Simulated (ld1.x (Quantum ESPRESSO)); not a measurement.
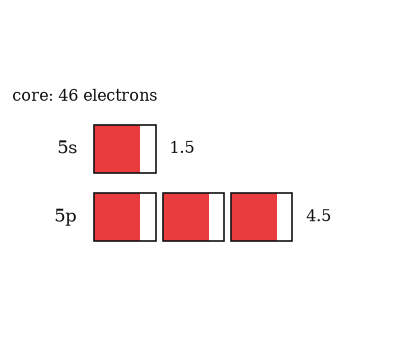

**Figure 1.** The valence shells of the reference configuration: a box for each of the 2l + 1 orbitals, shaded by the share of the shell that is filled, with the electron count at the right.

# Run report: Te, pseudopotential generation (part 1 of 2)

System: tellurium (Te, Z = 52), core [Kr] 4d10, reference valence 5s1.5 5p4.5, valence charge 6.
Method: TM potential, PBE, scalar-relativistic, made with ld1.x (Quantum ESPRESSO) 7.5.

### Results in brief

- outcome: generated, with a ghost state
- cutoffs needed: 30 Ry and 60 Ry (the cutoffs, on a coarse ladder, from which the occupation-weighted sum of valence levels, in a spherical-Bessel basis at the reference potential, stays within 10 and 1 mRy of its value at 400 Ry); ghost states and empty shells don't enter this sum
- ghost test: ghost states below the valence levels: d at -65.3 eV, s at -25.7 eV (spherical-Bessel basis up to 400 Ry, 20 bohr box)
- largest excitation error: -84 meV (all-electron minus pseudo) for 5s2 5p1, out of 7 test configurations
- range over which the phases arctan(r u′/u) at the test radius agree within 0.05 rad (a looser test near the poles than one of phase shifts): s: from about -1.6 Ry upwards; p: up to about 1.5 Ry; d: between about -2.4 and 1.2 Ry
- hardware: 1 CPU thread, shared host
- wall time: 1.5 s

### Remarks

The potential has a bound ghost state, so it can't be used as it stands. The scattering phases part by more than π/2 and stay apart in p from about 3.0 Ry: a level there is either far displaced or one that only the pseudo-atom has.

### Input
```
 &input
   title='Te', zed=52., rel=1, dft='PBE', iswitch=3,
   config='[Kr] 4d10 5s1.5 5p4.5 5d-2',
   nld=3, rlderiv=2.20, eminld=-3.0, emaxld=5.0, deld=0.02
 /
 &inputp
   pseudotype=2, tm=.true., lloc=-1, rcloc=1.75,
   nlcc=.false.,
   file_pseudopw='Te.UPF', file_wfcaegen='ae.wfc', file_wfcncgen='nc.wfc', file_beta='beta', file_chi='chi'
 /
3
5S  1  0   1.50   0.00  1.60  1.60  0.0
5P  2  1   4.50   0.00  2.00  2.00  0.0
5D  3  2  -2.00   0.45  1.50  1.50  0.0
 &test
   configts(1)='5s1.5 5p4.5'
 /
```

### Input of the test run
```
 &input
   title='Te', zed=52., rel=1, dft='PBE', iswitch=2,
   config='[Kr] 4d10 5s1.5 5p4.5 5d-2'
 /
 &test
   file_pseudo='Te.UPF', nconf=8,
   configts(1)='5s1.5 5p4.5',
   configts(2)='5s2 5p4',
   configts(3)='5s2 5p3',
   configts(4)='5s2 5p2',
   configts(5)='5s2 5p3.5',
   configts(6)='5s2 5p1',
   configts(7)='5s1 5p4',
   configts(8)='5s0 5p6'
 /
```

Command:
```bash
ld1.x < Te.in > Te.out
```

### Log
```
     Program LD1 v.7.5
     --------------------------- All-electron run ----------------------------

     Te
     scalar relativistic calculation

     atomic number is 52.00
     dft =PBE   lsd =0 sic =0 latt =0  beta=0.20 tr2=1.0E-14
     Exchange-correlation= PBE
                           (   1   4   3   4   0   0   0)
     mesh =1245 r(mesh) =  99.36066 a.u. xmin = -7.00 dx = 0.01250
     1 Ry =  13.60569312 eV, c = 137.03599908

     n l     nl                  e(Ry)          e(Ha)          e(eV)
     1 0     1S 1( 2.00)     -2324.7642     -1162.3821    -31630.0284
     2 0     2S 1( 2.00)      -356.5459      -178.2730     -4851.0546
     2 1     2P 1( 6.00)      -320.0647      -160.0324     -4354.7026
     3 0     3S 1( 2.00)       -70.9968       -35.4984      -965.9604
     3 1     3P 1( 6.00)       -59.1395       -29.5697      -804.6339
     4 0     4S 1( 2.00)       -12.1347        -6.0674      -165.1017
     4 1     4P 1( 6.00)        -8.4610        -4.2305      -115.1179
     3 2     3D 1(10.00)       -41.2162       -20.6081      -560.7745
     4 2     4D 1(10.00)        -3.1114        -1.5557       -42.3331
     5 0     5S 1( 1.50)        -1.1384        -0.5692       -15.4893
     5 1     5P 1( 4.50)        -0.4581        -0.2291        -6.2329

     final scf error:  4.7E-15 reached in  25 iterations

     Etot =  -13588.631445 Ry,   -6794.315723 Ha, -184882.749408 eV

     Ekin =   14237.748869 Ry,    7118.874434 Ha,  193714.441872 eV
     Encl =  -32869.248073 Ry,  -16434.624037 Ha, -447208.902470 eV
     Eh   =    5393.850233 Ry,    2696.925117 Ha,   73387.071026 eV
     Exc  =    -350.982474 Ry,    -175.491237 Ha,   -4775.359837 eV

     normalization and overlap integrals

     s(1S/1S) =  1.000000  <r> =   0.0278  <r2> =    0.0010  r(max) =   0.0178
     s(2S/2S) =  1.000000  <r> =   0.1198  <r2> =    0.0169  r(max) =   0.1014
     s(2P/2P) =  1.000000  <r> =   0.1048  <r2> =    0.0134  r(max) =   0.0810
     s(3S/3S) =  1.000000  <r> =   0.3221  <r2> =    0.1186  r(max) =   0.2934
     s(3P/3P) =  1.000000  <r> =   0.3202  <r2> =    0.1189  r(max) =   0.2861
     s(4S/4S) =  1.000000  <r> =   0.7646  <r2> =    0.6606  r(max) =   0.7038
     s(4P/4P) =  1.000000  <r> =   0.8209  <r2> =    0.7685  r(max) =   0.7399
     s(3D/3D) =  1.000000  <r> =   0.2968  <r2> =    0.1043  r(max) =   0.2372
     s(4D/4D) =  1.000000  <r> =   0.9708  <r2> =    1.1080  r(max) =   0.8076
     s(5S/5S) =  1.000000  <r> =   2.0759  <r2> =    4.8939  r(max) =   1.7972
     s(5P/5P) =  1.000000  <r> =   2.6444  <r2> =    8.1043  r(max) =   2.1679

     ------------------------ End of All-electron run ------------------------

     --------------------- Generating NC pseudopotential ---------------------

      Generating local potential from pseudized AE potential:
      Matching radius rcloc =   1.7500

      Local pseudo, rcloc= 1.731 Estimated cut-off energy=     8.28 Ry

      Wfc   5S  rcut= 1.606  Using Troullier-Martins method

      Wfc   5P  rcut= 2.011  Using Troullier-Martins method

      Wfc   5D  rcut= 1.490  Using Troullier-Martins method

     ------------------- End of pseudopotential generation -------------------

     --------------------------- All-electron run ----------------------------

     Te
     scalar relativistic calculation

     atomic number is 52.00
     dft =PBE   lsd =0 sic =0 latt =0  beta=0.20 tr2=1.0E-14
     Exchange-correlation= PBE
                           (   1   4   3   4   0   0   0)
     mesh =1245 r(mesh) =  99.36066 a.u. xmin = -7.00 dx = 0.01250
     1 Ry =  13.60569312 eV, c = 137.03599908

     n l     nl                  e(Ry)          e(Ha)          e(eV)
     1 0     1S 1( 2.00)     -2324.7642     -1162.3821    -31630.0284
     2 0     2S 1( 2.00)      -356.5459      -178.2730     -4851.0546
     2 1     2P 1( 6.00)      -320.0647      -160.0324     -4354.7026
     3 0     3S 1( 2.00)       -70.9968       -35.4984      -965.9604
     3 1     3P 1( 6.00)       -59.1395       -29.5697      -804.6339
     4 0     4S 1( 2.00)       -12.1347        -6.0674      -165.1017
     4 1     4P 1( 6.00)        -8.4610        -4.2305      -115.1179
     3 2     3D 1(10.00)       -41.2162       -20.6081      -560.7745
     4 2     4D 1(10.00)        -3.1114        -1.5557       -42.3331
     5 0     5S 1( 1.50)        -1.1384        -0.5692       -15.4893
     5 1     5P 1( 4.50)        -0.4581        -0.2291        -6.2329

     final scf error:  4.7E-15 reached in  25 iterations

     Etot =  -13588.631445 Ry,   -6794.315723 Ha, -184882.749408 eV

     Ekin =   14237.748869 Ry,    7118.874434 Ha,  193714.441872 eV
     Encl =  -32869.248073 Ry,  -16434.624037 Ha, -447208.902470 eV
     Eh   =    5393.850233 Ry,    2696.925117 Ha,   73387.071026 eV
     Exc  =    -350.982474 Ry,    -175.491237 Ha,   -4775.359837 eV

     normalization and overlap integrals

     s(1S/1S) =  1.000000  <r> =   0.0278  <r2> =    0.0010  r(max) =   0.0178
     s(2S/2S) =  1.000000  <r> =   0.1198  <r2> =    0.0169  r(max) =   0.1014
     s(2P/2P) =  1.000000  <r> =   0.1048  <r2> =    0.0134  r(max) =   0.0810
     s(3S/3S) =  1.000000  <r> =   0.3221  <r2> =    0.1186  r(max) =   0.2934
     s(3P/3P) =  1.000000  <r> =   0.3202  <r2> =    0.1189  r(max) =   0.2861
     s(4S/4S) =  1.000000  <r> =   0.7646  <r2> =    0.6606  r(max) =   0.7038
     s(4P/4P) =  1.000000  <r> =   0.8209  <r2> =    0.7685  r(max) =   0.7399
     s(3D/3D) =  1.000000  <r> =   0.2968  <r2> =    0.1043  r(max) =   0.2372
     s(4D/4D) =  1.000000  <r> =   0.9708  <r2> =    1.1080  r(max) =   0.8076
     s(5S/5S) =  1.000000  <r> =   2.0759  <r2> =    4.8939  r(max) =   1.7972
     s(5P/5P) =  1.000000  <r> =   2.6444  <r2> =    8.1043  r(max) =   2.1679

     ------------------------ End of All-electron run ------------------------

     Computing logarithmic derivative in   2.20897
     Computing logarithmic derivative in   2.20897
     Computing the partial wave expansion
     R is outside the sphere for l=    0 j= 0.00
     R is outside the sphere for l=    1 j= 0.00
     R is outside the sphere for l=    2 j= 0.00

     ---------------------- Testing the pseudopotential ----------------------

     Te
     scalar relativistic calculation

     atomic number is 52.00   valence charge is  6.00
     dft =PBE   lsd =0 sic =0 latt =0  beta=0.20 tr2=1.0E-14
     mesh =1245 r(mesh) =  99.36066 xmin = -7.00 dx = 0.01250

     n l     nl             e AE (Ry)        e PS (Ry)    De AE-PS (Ry)
     1 0     5S   1( 1.50)       -1.13844       -1.13844        0.00000
     2 1     5P   1( 4.50)       -0.45811       -0.45811        0.00000

     eps = 7.6E-15  iter =  8

     Etot =  -13588.631445 Ry,   -6794.315723 Ha, -184882.749408 eV
     Etotps =   -15.783605 Ry,      -7.891802 Ha,    -214.746883 eV

     Ekin =       4.728045 Ry,       2.364023 Ha,      64.328332 eV
     Encl =     -33.862255 Ry,     -16.931127 Ha,    -460.719448 eV
     Ehrt =      12.988457 Ry,       6.494228 Ha,     176.716960 eV
     Ecxc =      -3.329440 Ry,      -1.664720 Ha,     -45.299342 eV
     Epseu=       3.691588 Ry,       1.845794 Ha,      50.226615 eV

     ---------------------- End of pseudopotential test ----------------------
```

### Output of the test run (extracts)
```
     ---------------------- Testing the pseudopotential ----------------------

     Te
     scalar relativistic calculation

     atomic number is 52.00   valence charge is  6.00
     dft =PBE   lsd =0 sic =0 latt =0  beta=0.20 tr2=1.0E-14
     mesh =1245 r(mesh) =  99.36066 xmin = -7.00 dx = 0.01250

     n l     nl             e AE (Ry)        e PS (Ry)    De AE-PS (Ry)
     1 0     5S   1( 1.50)       -1.13844       -1.13844        0.00000
     2 1     5P   1( 4.50)       -0.45811       -0.45811        0.00000

     eps = 1.9E-16  iter =  6

     Etot =  -13588.631445 Ry,   -6794.315723 Ha, -184882.749408 eV
     Etotps =   -15.783605 Ry,      -7.891802 Ha,    -214.746882 eV

     Ekin =       4.728045 Ry,       2.364023 Ha,      64.328333 eV
     Encl =     -33.862255 Ry,     -16.931127 Ha,    -460.719447 eV
     Ehrt =      12.988457 Ry,       6.494228 Ha,     176.716959 eV
     Ecxc =      -3.329440 Ry,      -1.664720 Ha,     -45.299342 eV
     Epseu=       3.691588 Ry,       1.845794 Ha,      50.226615 eV

     ---------------------- End of pseudopotential test ----------------------

     ---------------------- Testing the pseudopotential ----------------------

     Te
     scalar relativistic calculation

     atomic number is 52.00   valence charge is  6.00
     dft =PBE   lsd =0 sic =0 latt =0  beta=0.20 tr2=1.0E-14
     mesh =1245 r(mesh) =  99.36066 xmin = -7.00 dx = 0.01250

     n l     nl             e AE (Ry)        e PS (Ry)    De AE-PS (Ry)
     1 0     5S   1( 2.00)       -1.11044       -1.11103        0.00059
     2 1     5P   1( 4.00)       -0.43754       -0.43767        0.00012

     eps = 6.2E-15  iter = 20

     Etot =  -13588.969734 Ry,   -6794.484867 Ha, -184887.352059 eV
     Etotps =   -16.122044 Ry,      -8.061022 Ha,    -219.351588 eV
     dEtot_ae =      -0.338289 Ry
     dEtot_ps =      -0.338440 Ry,   Delta E=       0.000151 Ry

     Ekin =       4.563841 Ry,       2.281921 Ha,      62.094224 eV
     Encl =     -34.323520 Ry,     -17.161760 Ha,    -466.995281 eV
     Ehrt =      13.132810 Ry,       6.566405 Ha,     178.680984 eV
     Ecxc =      -3.362157 Ry,      -1.681078 Ha,     -45.744474 eV
     Epseu=       3.866981 Ry,       1.933491 Ha,      52.612958 eV

     ---------------------- End of pseudopotential test ----------------------

     ---------------------- Testing the pseudopotential ----------------------

     Te
     scalar relativistic calculation

     atomic number is 52.00   valence charge is  6.00
     dft =PBE   lsd =0 sic =0 latt =0  beta=0.20 tr2=1.0E-14
     mesh =1245 r(mesh) =  99.36066 xmin = -7.00 dx = 0.01250

     n l     nl             e AE (Ry)        e PS (Ry)    De AE-PS (Ry)
     1 0     5S   1( 2.00)       -1.72300       -1.72376        0.00076
     2 1     5P   1( 3.00)       -1.00564       -1.00622        0.00058

     eps = 7.7E-15  iter = 23

     Etot =  -13588.254684 Ry,   -6794.127342 Ha, -184877.623306 eV
     Etotps =   -15.406538 Ry,      -7.703269 Ha,    -209.616623 eV
     dEtot_ae =       0.376762 Ry
     dEtot_ps =       0.377067 Ry,   Delta E=      -0.000306 Ry

     Ekin =       4.193100 Ry,       2.096550 Ha,      57.050025 eV
     Encl =     -30.292407 Ry,     -15.146203 Ha,    -412.149191 eV
     Ehrt =       9.769706 Ry,       4.884853 Ha,     132.923619 eV
     Ecxc =      -2.849441 Ry,      -1.424720 Ha,     -38.768614 eV
     Epseu=       3.772504 Ry,       1.886252 Ha,      51.327539 eV

     ---------------------- End of pseudopotential test ----------------------

     ---------------------- Testing the pseudopotential ----------------------

     Te
     scalar relativistic calculation

     atomic number is 52.00   valence charge is  6.00
     dft =PBE   lsd =0 sic =0 latt =0  beta=0.20 tr2=1.0E-14
     mesh =1245 r(mesh) =  99.36066 xmin = -7.00 dx = 0.01250

     n l     nl             e AE (Ry)        e PS (Ry)    De AE-PS (Ry)
     1 0     5S   1( 2.00)       -2.40445       -2.40628        0.00183
     2 1     5P   1( 2.00)       -1.63930       -1.64160        0.00231

     eps = 7.9E-15  iter = 34

     Etot =  -13586.937253 Ry,   -6793.468626 Ha, -184859.698745 eV
     Etotps =   -14.087452 Ry,      -7.043726 Ha,    -191.669546 eV
     dEtot_ae =       1.694193 Ry
     dEtot_ps =       1.696153 Ry,   Delta E=      -0.001960 Ry

     Ekin =       3.619543 Ry,       1.809771 Ha,      49.246390 eV
     Encl =     -25.572312 Ry,     -12.786156 Ha,    -347.929026 eV
     Ehrt =       6.650271 Ry,       3.325136 Ha,      90.481552 eV
     Ecxc =      -2.277555 Ry,      -1.138778 Ha,     -30.987716 eV
     Epseu=       3.492601 Ry,       1.746300 Ha,      47.519255 eV

     ---------------------- End of pseudopotential test ----------------------
```

(Continued in part 2.)
